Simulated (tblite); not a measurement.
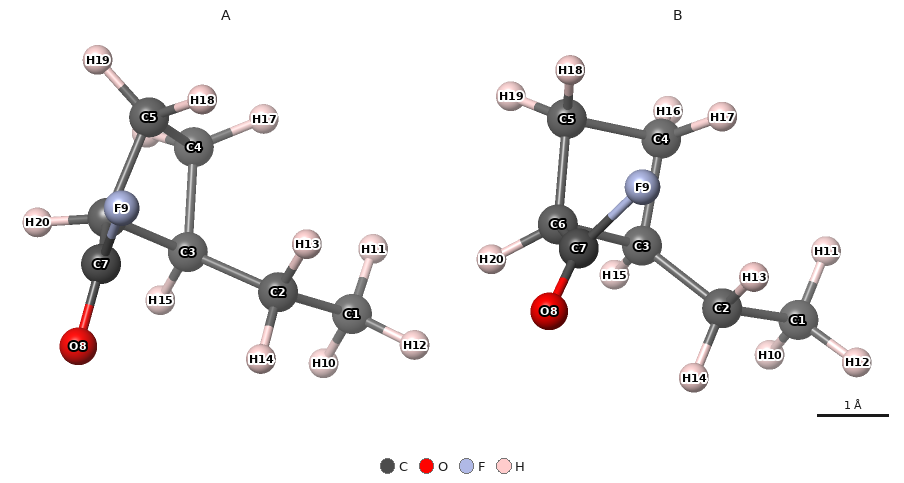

Two geometries of C$_{7}$H$_{11}$FO, drawn at one scale. One is the start of a relaxation, the other its converged end. A ball-and-stick model, seen from a free direction.

Method: GFN2-xTB geometry optimisation, gas phase (tblite 0.8.0). 

Which of the two is the end point?

Structure B is the relaxed one. H18 moves most after the best rigid fit: 1.27 Å. Largest moves by element: H 1.27 Å, F 1.10 Å, O 0.71 Å, C 0.54 Å. Among the contacts that change: C6–C7 1.544 → 1.484 Å, C7–O8 1.234 → 1.182 Å, C7–F9 1.334 → 1.369 Å, C4–H16 1.114 → 1.087 Å. Bond angles that change, for instance: C5–C6–H20 111.1° → 116.6°, C3–C6–C7 118.5° → 113.4°, C3–C4–H17 117.3° → 112.3°. Groups turn about C6–C7 by about 40°. The energy falls by 7.63 kcal/mol in 122 geometry steps.

Run time: the GFN2-xTB geometry optimisation behind this (20 atoms in its input) took 0.71 s of wall time on one thread of Arm Neoverse V2, with a peak memory of 0.18 GiB. The host was shared with other jobs, which can slow a run.
